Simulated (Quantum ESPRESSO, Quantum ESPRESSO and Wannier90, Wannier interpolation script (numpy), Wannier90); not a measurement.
# Berry curvature and Hall response of 1T CrSe2 monolayer

Wanted: a Wannier model of 1T CrSe2 monolayer with spin–orbit coupling, checked against the run, and its Hall response.

Program: Quantum ESPRESSO and Wannier90. Level of theory: PBE, plane waves, spinors with spin–orbit coupling; Wannier interpolation. Results are calculated unless marked as measured.

**1. Set-up**

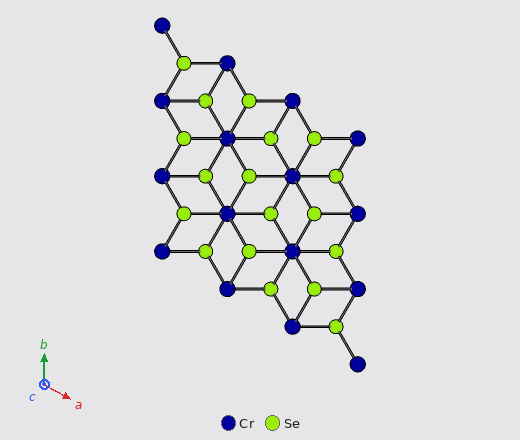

The cell as given, from above (chromium blue, selenium green). 3×3×1 cells are drawn. Some periodic images of atoms are drawn too.

The cell holds 3 atoms: 1 Cr and 2 Se. Its edges and angles: a = 3.553 Å, b = 3.553 Å, c = 15.990 Å, α = 90.0°, β = 90.0°, γ = 120.0°. own sheet built from covalent radii, 13 A of vacuum; start for a relaxation. Vacuum lies along c.

 

**2. Coarse relaxation**

The built sheet is only a guess, so atoms and in-plane cell are relaxed first, cheaply: no spin–orbit coupling and a coarse mesh. The height of the cell is held.

Input file relax.in:

```
&control
  calculation = 'vc-relax', prefix = 'w', outdir = './tmp', pseudo_dir = './pseudo', forc_conv_thr = 2e-03, etot_conv_thr = 1e-5, nstep = 45
/
&system
  ibrav = 0, nat = 3, ntyp = 2
  ecutwfc = 85
  occupations = 'smearing', smearing = 'fd', degauss = 0.003675
  nspin = 2
  starting_magnetization(1) = 0.321
/
&electrons
  conv_thr = 1e-09, mixing_beta = 0.4, electron_maxstep = 100
/
&ions
/
&cell
  cell_dofree = '2Dxy', press_conv_thr = 2.0
/
CELL_PARAMETERS angstrom
 3.5534800000 0.0000000000 0.0000000000
 -1.7767400000 3.0774040000 0.0000000000
 0.0000000000 0.0000000000 15.9900000000
ATOMIC_SPECIES
 Cr 1.0 Cr.upf
 Se 1.0 Se.upf
ATOMIC_POSITIONS crystal
 Cr 0.0000000000 0.0000000000 0.5000000000
 Se 0.3333333300 0.6666666700 0.5934616400
 Se 0.6666666700 0.3333333300 0.4065383600
K_POINTS automatic
 5 5 1 0 0 0
```

Started as:

```sh
$ OMP_NUM_THREADS=1 mpirun -n 4 pw.x -nk 4 -in relax.in > relax.out
```

Output:

```text
[excerpt: banner, timings and solver notes left out]
Program PWSCF v.7.5 starts
     bravais-lattice index     =            0
     lattice parameter (alat)  =       6.7151  a.u.
     unit-cell volume          =    1180.0039 (a.u.)^3
     number of atoms/cell      =            3
     number of atomic types    =            2
     number of electrons       =        46.00
     number of Kohn-Sham states=           28
[...]
Called by *egterg:
     Called by h_psi:
                                        0.00s GPU  (    1592 calls)
     General routines
     Parallel routines
=------------------------------------------------------------------------------=
   JOB DONE.
=------------------------------------------------------------------------------=
=------------------------------------------------------------------------------=
   JOB DONE.
=------------------------------------------------------------------------------=
[key lines of the parts left out:]
!    total energy              =    -663.05475441 Ry
total magnetization       =     2.17 Bohr mag/cell
the Fermi energy is     0.1408 ev
convergence has been achieved in  15 iterations
```

Elapsed: 5.5 min, on 4 MPI ranks of Arm Neoverse V1, shared host; 22 min of CPU time.

Over 11 geometries the lattice constant goes from 3.553 to 3.472 Å and the thickness between the outer atoms from 2.99 to 2.97 Å; the total force ends at 2.0e-4 eV/Å.

**3. Relaxation**

A finer mesh and a tighter force limit finish the relaxation; a new start also renews the basis for the changed cell.

Input file relax.in:

```
&control
  calculation = 'vc-relax', prefix = 'w', outdir = './tmp', pseudo_dir = './pseudo', forc_conv_thr = 4e-04, etot_conv_thr = 1e-5, nstep = 45
/
&system
  ibrav = 0, nat = 3, ntyp = 2
  ecutwfc = 85
  occupations = 'smearing', smearing = 'fd', degauss = 0.003675
  nspin = 2
  starting_magnetization(1) = 0.321
/
&electrons
  conv_thr = 1e-09, mixing_beta = 0.4, electron_maxstep = 100
/
&ions
/
&cell
  cell_dofree = '2Dxy', press_conv_thr = 0.5
/
CELL_PARAMETERS angstrom
 3.4717566687 0.0000000000 0.0000000000
 -1.7358783344 3.0066294709 0.0000000000
 0.0000000000 0.0000000000 15.9900000000
ATOMIC_SPECIES
 Cr 1.0 Cr.upf
 Se 1.0 Se.upf
ATOMIC_POSITIONS crystal
 Cr 0.0000000000 0.0000000000 0.5000000000
 Se 0.3333333333 0.6666666667 0.5927196062
 Se 0.6666666667 0.3333333333 0.4072803938
K_POINTS automatic
 7 7 1 0 0 0
```

Output:

```text
[excerpt: banner, timings and solver notes left out]
[banner, memory and clock lines left out]
     bravais-lattice index     =            0
     lattice parameter (alat)  =       6.5607  a.u.
     unit-cell volume          =    1126.3523 (a.u.)^3
     number of atoms/cell      =            3
     number of atomic types    =            2
     number of electrons       =        46.00
[...]
-0.00000168  -0.00000000   0.00000000           -0.25       -0.00        0.00
  -0.00000000  -0.00000168   0.00000000           -0.00       -0.25        0.00
   0.00000000   0.00000000  -0.00000566            0.00        0.00       -0.83
     XML data file, charge density, pseudopotentials, collected wavefunctions
                                        0.00s GPU  (    1638 calls)
                                        0.00s GPU  (    1638 calls)
[key lines of the parts left out:]
!    total energy              =    -663.05531765 Ry
total magnetization       =     2.26 Bohr mag/cell
the Fermi energy is     0.3289 ev
convergence has been achieved in  16 iterations
```

Wall time 5.3 min (4 MPI ranks); 21 min of CPU time.

Over 9 geometries the lattice constant goes from 3.472 to 3.455 Å and the thickness between the outer atoms from 2.97 to 3.00 Å; the total force ends at 0.011 eV/Å.

**4. The state with spin–orbit coupling**

Anomalous and spin Hall currents need spin–orbit coupling here, so the states are spinors from the start. The run fixes the density and the energy scale for the windows of the Wannier step. With the coupling on, the direction of the moments lowers the symmetry and decides which components may be finite.

Starting order: parallel moments, majority spin along (0.00, 0.00, 1.00).

Input file scf.in:

```
&control
  calculation = 'scf', prefix = 'w', outdir = './tmp', pseudo_dir = './pseudo'
/
&system
  ibrav = 0, nat = 3, ntyp = 2
  ecutwfc = 80
  occupations = 'smearing', smearing = 'fd', degauss = 0.003675
  nbnd = 59
  noncolin = .true., lspinorb = .true.
  starting_magnetization(1) = 0.321, angle1(1) = 0.0000, angle2(1) = 0.0000
/
&electrons
  conv_thr = 1e-09, mixing_beta = 0.7, mixing_mode = 'local-TF', electron_maxstep = 100
/
CELL_PARAMETERS angstrom
 3.45522246 0.00000000 0.00000000
 -1.72761123 2.99231043 0.00000000
 0.00000000 0.00000000 15.99000000
ATOMIC_SPECIES
 Cr 1.0 Cr.upf
 Se 1.0 Se.upf
ATOMIC_POSITIONS crystal
 Cr 0.00000000 -0.00000000 0.50000000
 Se 0.33333333 0.66666667 0.59378858
 Se 0.66666667 0.33333333 0.40621142
K_POINTS automatic
 7 7 1 0 0 0
```

Started as:

```sh
$ OMP_NUM_THREADS=1 mpirun -n 4 pw.x -nk 4 -in scf.in > scf.out
```

Output:

```text
[excerpt: banner, timings and solver notes left out]
[banner, memory and clock lines left out]
     bravais-lattice index     =            0
     lattice parameter (alat)  =       6.5294  a.u.
     unit-cell volume          =    1115.6494 (a.u.)^3
     number of atoms/cell      =            3
     number of atomic types    =            2
     number of electrons       =        46.00
     number of Kohn-Sham states=           59
     kinetic-energy cutoff     =      80.0000  Ry
     charge density cutoff     =     320.0000  Ry
     scf convergence threshold =      1.0E-09
     mixing beta               =       0.7000
     number of iterations used =            8  local-TF  mixing
     Exchange-correlation= PBE
                           (   1   4   3   4   0   0   0)
     Noncollinear calculation with spin-orbit
     celldm(1)=   6.529424  celldm(2)=   0.000000  celldm(3)=   0.000000
     celldm(4)=   0.000000  celldm(5)=   0.000000  celldm(6)=   0.000000
     crystal axes: (cart. coord. in units of alat)
               a(1) = (   1.000000   0.000000   0.000000 )
               a(2) = (  -0.500000   0.866025   0.000000 )
               a(3) = (   0.000000   0.000000   4.627777 )
     reciprocal axes: (cart. coord. in units 2 pi/alat)
               b(1) = (  1.000000  0.577350 -0.000000 )
               b(2) = (  0.000000  1.154701  0.000000 )
               b(3) = (  0.000000 -0.000000  0.216086 )
     PseudoPot. # 1 for Cr read from file:
     ./pseudo/Cr.upf
     Pseudo is Norm-conserving + core correction, Zval = 14.0
     Generated using ONCVPSP code by D. R. Hamann
     PseudoPot. # 2 for Se read from file:
     ./pseudo/Se.upf
     Pseudo is Norm-conserving + core correction, Zval = 16.0
     Generated using ONCVPSP code by D. R. Hamann
     atomic species   valence    mass     pseudopotential
     Cr               14.00     1.00000     Cr( 1.00)
     Se               16.00     1.00000     Se( 1.00)
     12 Sym. Ops., with inversion, found
   Cartesian axes
     site n.     atom                  positions (alat units)
         1        Cr     tau(   1) = (   0.0000000   0.0000000   2.3138886  )
         2        Se     tau(   2) = (  -0.0000000   0.5773503   2.7479213  )
         3        Se     tau(   3) = (   0.5000000   0.2886751   1.8798560  )
     number of k points=     8  Fermi-Dirac smearing, width (Ry)=  0.0037
                       cart. coord. in units 2pi/alat
        k(    1) = (   0.0000000   0.0000000   0.0000000), wk =   0.0204082
[... cut ...]
   -43.2901 -41.0575 -40.7497 -40.4635 -12.8727 -12.7561 -12.1494 -11.9765
    -3.6189  -3.3651  -3.2588  -2.8973  -2.4846  -2.0471  -1.9846  -1.6393
    -1.4104  -0.7767  -0.6551  -0.3862  -0.3101   0.4401   0.6810   2.0642
     2.3405   2.3986   2.4373   2.9167   3.2921   3.4432   6.1868   6.2481
     6.5553   6.6322   7.7148
          k = 0.1429 0.4124 0.0000 ( 13499 PWs)   bands (ev):
   -72.2279 -69.4451 -47.4987 -47.4984 -47.4625 -47.4621 -47.4205 -47.4200
   -47.4102 -47.4095 -46.6262 -46.6260 -46.5720 -46.5715 -46.5574 -46.5566
   -46.5325 -46.5311 -46.5186 -46.5179 -46.5098 -46.5094 -44.0529 -43.7056
   -43.2980 -41.0659 -40.7467 -40.4726 -12.2451 -12.1018 -11.8587 -11.6896
    -4.1210  -3.8625  -3.6435  -3.4913  -2.7303  -2.3899  -2.2681  -1.9067
    -1.8335  -1.4284  -1.1450  -0.9610  -0.4786   0.0878   0.3772   1.9816
     2.0484   2.5965   2.7522   2.9223   3.3075   3.9226   6.6252   6.8717
     7.4491   7.5013   7.7305
          k = 0.1429 0.5774 0.0000 ( 13484 PWs)   bands (ev):
   -72.2275 -69.4447 -47.4986 -47.4982 -47.4625 -47.4619 -47.4205 -47.4199
   -47.4102 -47.4094 -46.6261 -46.6257 -46.5719 -46.5711 -46.5576 -46.5565
   -46.5328 -46.5310 -46.5186 -46.5178 -46.5098 -46.5093 -44.0561 -43.7043
   -43.3014 -41.0696 -40.7453 -40.4767 -11.8264 -11.7994 -11.6552 -11.6423
    -4.7692  -4.5251  -3.7910  -3.7565  -2.6176  -2.3859  -2.0308  -1.8929
    -1.8245  -1.5994  -1.4714  -1.4193  -0.3472  -0.1176   0.1028   1.8755
     2.2869   2.6987   2.7513   2.9871   3.5023   3.9979   6.4158   6.8050
     7.1890   7.2931   8.6252
          k = 0.2857 0.4949 0.0000 ( 13429 PWs)   bands (ev):
   -72.2274 -69.4446 -47.4985 -47.4982 -47.4623 -47.4619 -47.4204 -47.4200
   -47.4100 -47.4096 -46.6260 -46.6257 -46.5718 -46.5711 -46.5574 -46.5567
   -46.5325 -46.5314 -46.5183 -46.5179 -46.5096 -46.5093 -44.0568 -43.7040
   -43.3024 -41.0703 -40.7450 -40.4779 -11.8144 -11.7037 -11.6501 -11.5364
    -4.1815  -3.9610  -3.8406  -3.6131  -3.2385  -2.9780  -2.4111  -2.2581
    -2.1046  -1.8055  -1.7185  -1.4302  -0.3290  -0.0239   0.2211   1.9177
     2.4535   2.5795   2.6752   2.8278   3.2133   3.7773   6.9430   7.3616
     7.4465   7.7126   8.2947
     the Fermi energy is     0.3446 ev
!    total energy              =    -662.94640571 Ry
     estimated scf accuracy    <          2.5E-10 Ry
     smearing contrib. (-TS)   =      -0.00150274 Ry
     internal energy E=F+TS    =    -662.94490297 Ry
     The total energy is F=E-TS. E is the sum of the following terms:
     one-electron contribution =   -2165.29465065 Ry
     hartree contribution      =    1078.28258746 Ry
     xc contribution           =    -123.24232895 Ry
     ewald contribution        =     547.30948917 Ry
     total magnetization       =     0.00    -0.00     2.28 Bohr mag/cell
     absolute magnetization    =     3.20 Bohr mag/cell
     convergence has been achieved in  46 iterations
     XML data file, charge density, pseudopotentials, collected wavefunctions
                                        0.00s GPU  (     493 calls)
                                        0.00s GPU  (     493 calls)
```

Run time: 7 min. Hardware: 4 MPI ranks; 28 min of CPU time.

Read from the output:

```
Fermi energy           : 0.3446 eV
magnetization          : 0, 0, 2.28 μB
absolute magnetization : 3.2 μB
```

Spin moment in the sphere by atom:

| atom | x (μB) | y (μB) | z (μB) | size |
| --- | --- | --- | --- | --- |
| Cr1 | 0.00 | 0.00 | 2.48 | 2.48 |
| Se2 | 0.00 | 0.00 | -0.16 | 0.16 |
| Se3 | 0.00 | 0.00 | -0.16 | 0.16 |

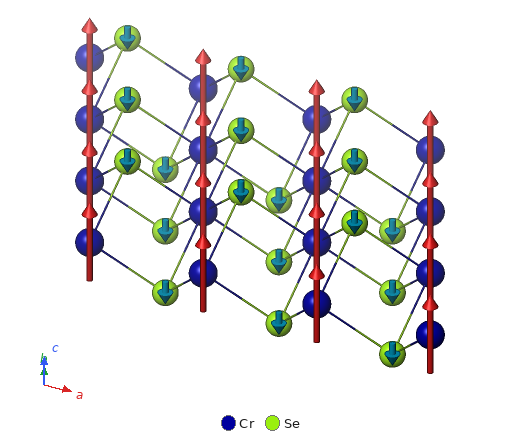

Spin moment in the sphere as arrows, the longest 2.48 μB. Each arrow also spans its atom, so small moments look longer than they are. The two directions have two colours. 3×3×1 cells are drawn. Some periodic images of atoms are drawn too.

The run ends ferromagnetic, in the typed pattern.

**5. Reference path**

A path that lies mostly off the mesh serves as the test of the interpolation.

Input file bands.in:

```
&control
  calculation = 'bands', prefix = 'w', outdir = './tmp', pseudo_dir = './pseudo', verbosity = 'low'
/
&system
  ibrav = 0, nat = 3, ntyp = 2
  ecutwfc = 80
  occupations = 'smearing', smearing = 'fd', degauss = 0.003675
  nbnd = 59
  noncolin = .true., lspinorb = .true.
  starting_magnetization(1) = 0.321, angle1(1) = 0.0000, angle2(1) = 0.0000
/
&electrons
  conv_thr = 1e-09, mixing_beta = 0.7, mixing_mode = 'local-TF', electron_maxstep = 100, diago_full_acc = .true.
/
CELL_PARAMETERS angstrom
 3.45522246 0.00000000 0.00000000
 -1.72761123 2.99231043 0.00000000
 0.00000000 0.00000000 15.99000000
ATOMIC_SPECIES
 Cr 1.0 Cr.upf
 Se 1.0 Se.upf
ATOMIC_POSITIONS crystal
 Cr 0.00000000 -0.00000000 0.50000000
 Se 0.33333333 0.66666667 0.59378858
 Se 0.66666667 0.33333333 0.40621142
K_POINTS crystal_b
4
 0.00000000 0.00000000 0.00000000 10
 0.50000000 0.00000000 0.00000000 10
 0.33333333 0.33333333 0.00000000 10
 0.00000000 0.00000000 0.00000000 10
```

Started as:

```sh
$ OMP_NUM_THREADS=1 mpirun -n 4 pw.x -nk 4 -in bands.in > bands.out
```

Output:

```text
[excerpt: banner, timings and solver notes left out]
[banner, memory and clock lines left out]
     bravais-lattice index     =            0
     lattice parameter (alat)  =       6.5294  a.u.
     unit-cell volume          =    1115.6494 (a.u.)^3
     number of atoms/cell      =            3
     number of atomic types    =            2
     number of electrons       =        46.00
     number of Kohn-Sham states=           59
     kinetic-energy cutoff     =      80.0000  Ry
     charge density cutoff     =     320.0000  Ry
     Exchange-correlation= PBE
[...]
-47.4101 -47.4099 -46.6273 -46.6268 -46.5738 -46.5724 -46.5568 -46.5566
   -46.5315 -46.5309 -46.5186 -46.5184 -46.5102 -46.5101 -44.0364 -43.7119
   -43.2799 -41.0467 -40.7536 -40.4515 -13.5055 -13.4100 -12.5010 -12.3249
    -4.3461  -4.0064  -2.3010  -2.2384  -1.4395  -1.2851  -0.9416  -0.8471
    -0.8330  -0.8175  -0.4005   0.9296   1.1385   1.2562   1.4662   1.8407
     1.8418   2.1544   3.2209   3.4512   4.0696   4.2330   5.0547   5.1435
     5.7357   5.7494   6.4933
     XML data file, pseudopotentials, collected wavefunctions
                                        0.00s GPU  (     590 calls)
                                        0.00s GPU  (     590 calls)
```

Wall time 4.2 min (4 MPI ranks); 17 min of CPU time.

**6. Non-self-consistent run**

This interface needs every point of a uniform mesh, without symmetry, and many empty states for the outer window.

Input file nscf.in:

```
&control
  calculation = 'nscf', prefix = 'w', outdir = './tmp', pseudo_dir = './pseudo', verbosity = 'low'
/
&system
  ibrav = 0, nat = 3, ntyp = 2
  ecutwfc = 80
  occupations = 'smearing', smearing = 'fd', degauss = 0.003675
  nbnd = 122
  noncolin = .true., lspinorb = .true.
  starting_magnetization(1) = 0.321, angle1(1) = 0.0000, angle2(1) = 0.0000
  nosym = .true., noinv = .true.
/
&electrons
  conv_thr = 1e-09, mixing_beta = 0.7, mixing_mode = 'local-TF', electron_maxstep = 100, diago_full_acc = .true.
/
CELL_PARAMETERS angstrom
 3.45522246 0.00000000 0.00000000
 -1.72761123 2.99231043 0.00000000
 0.00000000 0.00000000 15.99000000
ATOMIC_SPECIES
 Cr 1.0 Cr.upf
 Se 1.0 Se.upf
ATOMIC_POSITIONS crystal
 Cr 0.00000000 -0.00000000 0.50000000
 Se 0.33333333 0.66666667 0.59378858
 Se 0.66666667 0.33333333 0.40621142
K_POINTS crystal
25
 0.0000000000 0.0000000000 0.0000000000 0.04000000
 0.0000000000 0.2000000000 0.0000000000 0.04000000
 0.0000000000 0.4000000000 0.0000000000 0.04000000
 ... (the rest of the uniform mesh)
```

Started as:

```sh
$ OMP_NUM_THREADS=1 mpirun -n 4 pw.x -nk 4 -in nscf.in > nscf.out
```

Output:

```text
[excerpt: banner, timings and solver notes left out]
[banner, memory and clock lines left out]
     bravais-lattice index     =            0
     lattice parameter (alat)  =       6.5294  a.u.
     unit-cell volume          =    1115.6494 (a.u.)^3
     number of atoms/cell      =            3
     number of atomic types    =            2
     number of electrons       =        46.00
     number of Kohn-Sham states=          122
     kinetic-energy cutoff     =      80.0000  Ry
     charge density cutoff     =     320.0000  Ry
[...]
15.2711  15.2889  15.6535  15.7190  16.1884  16.2778  16.5955  16.6146
    17.2241  17.2314  17.8710  17.9076  17.9791  18.0420  18.3056  18.4015
    19.0186  19.0911  19.4331  19.4456  19.5343  19.5857  19.9778  20.2140
    20.8129  20.8706  21.0156  21.0853  22.0423  22.0659  22.3330  22.6007
    23.0140  23.0825
     the Fermi energy is     0.2543 ev
     (compare with:     0.3446 eV, computed in scf)
     XML data file, pseudopotentials, collected wavefunctions
                                        0.00s GPU  (     487 calls)
                                        0.00s GPU  (     487 calls)
```

Run time: 12 min. Hardware: 4 MPI ranks.

**7. Overlaps, projections and spin matrices**

Overlaps between neighbouring points give spreads and the position operator; the spin matrices serve the spin current.

Input file pw2wan.in:

```
&inputpp
  outdir = './tmp', prefix = 'w', seedname = 'w'
  write_mmn = .true., write_amn = .true., write_spn = .true., spn_formatted = .true.
/
```

Started as:

```sh
$ OMP_NUM_THREADS=1 mpirun -n 4 pw2wannier90.x -in pw2wan.in > pw2wannier90.out
```

Output:

```text
[excerpt: banner, timings and solver notes left out]
[banner, memory and clock lines left out]
     Reading nscf_save data
     ./tmp/w.save/
     IMPORTANT: XC functional enforced from input :
     Exchange-correlation= PBE
                           (   1   4   3   4   0   0   0)
     Any further DFT definition will be discarded
     Please, verify this is what you really want
     Reading collected, re-writing distributed wavefunctions
      Spin CASE ( non-collinear )
  Wannier mode is: standalone
  -----------------
  *** Reading nnkp
  -----------------
[...]
0.000000    0.000000    2.313889  2  1  1    1.000000
[... cut ...]
  *** Compute  A projections
  Number of local k points =       25
  AMN calculated
  ---------------
  *** Compute  M
  ---------------
  Number of local k points =       25
  MMN calculated
  ------------------
  *** Compute  Spin
  ------------------
  Number of local k points =       25
  SPIN calculated
  *** Orbital terms are not computed
  *** SHC terms are not computed
  ----------------
  *** Write bands
  ----------------
  *** Plot info is not printed
  *** Parity info is not printed
  ------------
  *** Stop pp
  ------------
     Internal routines:
     Internal routines:
```

The job ended after 60 s (4 MPI ranks).

[end of part 1 of 3]

[Logs and program files are shortened in this print: banners, set-up blocks, solver, clock and traceback lines can be left out without a mark of their own.]

[Logs are printed without paths, hosts, clocks, repeated set-up lines and the standing remarks that a program may print on its own settings, such as how far it seeks lower states.]

[Hosts, paths, dates, database ids (printed as entryN), source tags and the programs' standing remarks are cut or masked in the printed files.]

[Where a cell is said to come from a database of computed structures, the database is the Materials Project.]

[Lattice constants of own cells that a recipe calls measured were typed without a cited source.]
